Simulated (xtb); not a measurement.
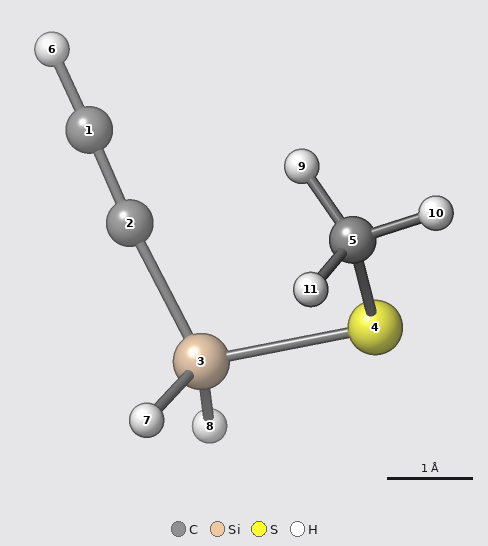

*The input geometry (ball-and-stick view, seen at a tilt; atoms are numbered from 1 in the order of the input).*

Bond lengths as drawn: C–C 1.20 Å, C–H 1.05 to 1.09 Å, C–S 1.82 Å, C–Si 1.85 Å, H–Si 1.45 to 1.46 Å and S–Si 2.15 Å.

**Energy and gradient calculation of C3H6SSi (charge +1)**

- system: C3H6SSi, charge +1, multiplicity 2
- method: GFN0-xTB (xtb 6.7.1)

The geometry is that of the parent species in another charge or spin state. The geometry comes from this level: GFN2-xTB.

**Input (mol.xyz)**
```
11
start
C     -1.238370     0.994770     2.012410
C     -0.550370     0.120130     1.554800
Si     0.454620    -1.200190     0.739650
S     -0.093320    -1.240310    -1.342380
C      0.268980     0.485550    -1.791690
H     -1.828510     1.758290     2.433010
H      1.865950    -0.830490     0.837130
H      0.118550    -2.527530     1.224590
H     -0.309950     1.152720    -1.160360
H     -0.019310     0.608550    -2.830500
H      1.331730     0.678500    -1.676670
```

Hardware: 1 thread of Intel Xeon (Granite Rapids), 192 GiB of memory available, shared host.

Command:
```bash
xtb --grad --gfn 0 -c 1 -u 1 --json -P 1 -- mol.xyz > run.log 2> xtb.err
```

**What the program printed**
```
* xtb version 6.7.1
   ID    Z sym.   atoms
    1    6 C      1, 2, 5
    2   14 Si     3
    3   16 S      4
    4    1 H      6-11

           -------------------------------------------------
          |                Calculation Setup                |
           -------------------------------------------------

          program call               : xtb --grad --gfn 0 -c 1 -u 1 --json -P 1 -- mol.xyz
          coordinate file            : mol.xyz
          omp threads                :                     1

           -------------------------------------------------
          |                 G F N 0 - x T B                 |
           -------------------------------------------------

      * Hamiltonian:
        H0-scaling (s, p, d)           2.000000    2.486800    2.270000
        zeta-weighting                 1.000000
      * Dispersion:
        s8                             2.850000
        a1                             0.800000
        a2                             4.600000
        s9                             0.000000
      * Repulsion:
        kExp                           1.500000
        rExp                           1.000000
      * Coulomb:
        alpha                          0.000000
        third order                    atomic
        anisotropic                    false
      * Polar bond correction:
        rad-shift                      0.053700
        strength                      -0.012900
        en-exp                         3.484700
        en-scale                       0.509700

          ...................................................
          :                      SETUP                      :
          :.................................................:
          :  # basis functions                  44          :
          :  # atomic orbitals                  42          :
          :  # shells                           24          :
          :  # electrons                        27          :
          :  electronic temp.          300.0000000     K    :
          :  accuracy                    1.0000000          :
          :  -> integral cutoff          0.2500000E+02      :
          :  -> integral neglect         0.1000000E-07      :
          ...................................................
  Checking positiv definite overlap ...  done.

         #    Occupation            Energy/Eh            Energy/eV
      -------------------------------------------------------------
         1        2.0000           -0.7443782             -20.2556
       ...           ...                  ...                  ...
         8        2.0000           -0.4895510             -13.3214
         9        2.0000           -0.4777248             -12.9996
        10        2.0000           -0.4712170             -12.8225
        11        2.0000           -0.4627369             -12.5917
        12        2.0000           -0.4610380             -12.5455
        13        2.0000           -0.4302602             -11.7080
        14        1.0000           -0.4104407             -11.1687 (HOMO)
        15                         -0.2649308              -7.2091 (LUMO)
        16                         -0.2582922              -7.0285
        17                         -0.2285413              -6.2189
        18                         -0.2160194              -5.8782
        19                         -0.2006277              -5.4594
       ...                                ...                  ...
        42                          1.2653756              34.4326
      -------------------------------------------------------------
                  HL-Gap            0.1455099 Eh            3.9595 eV
             Fermi-level            0.0000000 Eh            0.0000 eV

 EHT (total)                   0 d,  0 h,  0 min,  0.002 sec
 EHT setup                      ...        0 min,  0.000 sec (  2.116%)
 Coordination number            ...        0 min,  0.000 sec (  0.896%)
 EEQ model density              ...        0 min,  0.000 sec (  0.997%)
 D4 Dispersion                  ...        0 min,  0.000 sec (  3.330%)
 Integral evaluation            ...        0 min,  0.001 sec ( 30.860%)
 Cholesky factorization         ...        0 min,  0.000 sec (  1.076%)
 Zeroth order Hamiltonian       ...        0 min,  0.000 sec ( 10.385%)
 Gradient calculation           ...        0 min,  0.001 sec ( 47.132%)

         :::::::::::::::::::::::::::::::::::::::::::::::::::::
         ::                     SUMMARY                     ::
         :::::::::::::::::::::::::::::::::::::::::::::::::::::
         :: total energy             -12.984522504590 Eh    ::
         :: gradient norm              0.028119113789 Eh/a0 ::
         :: HOMO-LUMO gap              3.959525430995 eV    ::
         ::.................................................::
         :: H0 energy                -14.532274016678 Eh    ::
         :: repulsion energy           0.245361556279 Eh    ::
         :: electrostat energy         1.305204667475 Eh    ::
         :: -> Gsolv                   0.000000000000 Eh    ::
         ::    -> Gsasa                0.000000000000 Eh    ::
         ::    -> Gshift               0.000000000000 Eh    ::
         :: dispersion energy         -0.002814711667 Eh    ::
         :: short-range corr.          0.000000000000 Eh    ::
         :: add. restraining           0.000000000000 Eh    ::
         :: total charge               1.000000000000 e     ::
         :::::::::::::::::::::::::::::::::::::::::::::::::::::

           -------------------------------------------------
          |                Property Printout                |
           -------------------------------------------------

    * Orbital Energies and Occupations

         #    Occupation            Energy/Eh            Energy/eV
      -------------------------------------------------------------
         1        2.0000           -0.7443782             -20.2556
         2        2.0000           -0.6502494             -17.6942
         3        2.0000           -0.6207189             -16.8906
         4        2.0000           -0.6114089             -16.6373
         5        2.0000           -0.5743688             -15.6294
         6        2.0000           -0.5346070             -14.5474
         7        2.0000           -0.5326574             -14.4943
         8        2.0000           -0.4895510             -13.3214
         9        2.0000           -0.4777248             -12.9996
        10        2.0000           -0.4712170             -12.8225
        11        2.0000           -0.4627369             -12.5917
        12        2.0000           -0.4610380             -12.5455
        13        2.0000           -0.4302602             -11.7080
        14        1.0000           -0.4104407             -11.1687 (HOMO)
        15                         -0.2649308              -7.2091 (LUMO)
        16                         -0.2582922              -7.0285
        17                         -0.2285413              -6.2189
        18                         -0.2160194              -5.8782
        19                         -0.2006277              -5.4594
        20                         -0.1617971              -4.4027
        21                         -0.1327504              -3.6123
        22                         -0.1176052              -3.2002
        23                         -0.1056664              -2.8753
        24                         -0.0933190              -2.5393
        25                         -0.0901895              -2.4542
       ...                                ...                  ...
        42                          1.2653756              34.4326
      -------------------------------------------------------------
                  HL-Gap            0.1455099 Eh            3.9595 eV
             Fermi-level            0.0000000 Eh            0.0000 eV

     #   Z          covCN         q      C6AA      α(0)
     1   6 C        1.910    -0.028    32.401     9.182
     2   6 C        1.862    -0.151    36.028     9.684
     3  14 Si       3.598     0.512   137.742    21.757
     4  16 S        1.844     0.079   135.387    19.618
     5   6 C        3.746    -0.429    33.623     8.370
     6   1 H        0.928     0.244     0.901     1.484
     7   1 H        0.919     0.020     2.730     2.584
     8   1 H        0.921     0.036     2.506     2.476
     9   1 H        0.925     0.224     0.985     1.552
    10   1 H        0.925     0.265     0.820     1.416
    11   1 H        0.925     0.228     0.967     1.538

 Mol. C6AA /au·bohr⁶  :       2282.745596
 Mol. C8AA /au·bohr⁸  :      88999.238061
 Mol. α(0) /au        :         79.662601

Wiberg/Mayer (AO) data.
largest (>0.10) Wiberg bond orders for each atom

 ---------------------------------------------------------------------------
     #   Z sym  total        # sym  WBO       # sym  WBO       # sym  WBO
 ---------------------------------------------------------------------------
     1   6 C    3.965 --     2 C    2.869     6 H    0.962     3 Si   0.114
     2   6 C    3.815 --     1 C    2.869     3 Si   0.894
     3  14 Si   3.756 --     4 S    0.899     2 C    0.894     8 H    0.881
                             7 H    0.880     1 C    0.114
     4  16 S    2.051 --     5 C    1.028     3 Si   0.899
     5   6 C    3.961 --     4 S    1.028    10 H    0.975     9 H    0.952
                            11 H    0.952
     6   1 H    0.986 --     1 C    0.962
     7   1 H    0.919 --     3 Si   0.880
     8   1 H    0.919 --     3 Si   0.881
     9   1 H    0.980 --     5 C    0.952
    10   1 H    0.986 --     5 C    0.975
    11   1 H    0.981 --     5 C    0.952
 ---------------------------------------------------------------------------

Topologies differ in total number of bonds
Writing topology from bond orders to xtbtopo.mol

 dipole moment from electron density (au)
     X       Y       Z
   0.1151  -1.3368  -1.8716  total (Debye):    5.853

           -------------------------------------------------
          | TOTAL ENERGY              -12.984522504590 Eh   |
          | GRADIENT NORM               0.028119113789 Eh/α |
          | HOMO-LUMO GAP               3.959525430995 eV   |
           -------------------------------------------------

------------------------------------------------------------------------
------------------------------------------------------------------------
 total:
 *  cpu-time:     0 d,  0 h,  0 min,  0.010 sec
 * ratio c/w:     1.000 speedup
 SCF:
 *  cpu-time:     0 d,  0 h,  0 min,  0.003 sec
 * ratio c/w:     1.000 speedup
```

**Standard error**
```
normal termination of xtb
```

**Key numbers**

| quantity | value |
| --- | --- |
| outcome | converged |
| electrons treated | 27 |
| total energy | −12.984523 hartree |
| dispersion energy | −0.002815 hartree |
| basis functions | 44 |
| largest force | 0.758 eV/Å |
| peak memory | 0.069 GiB |
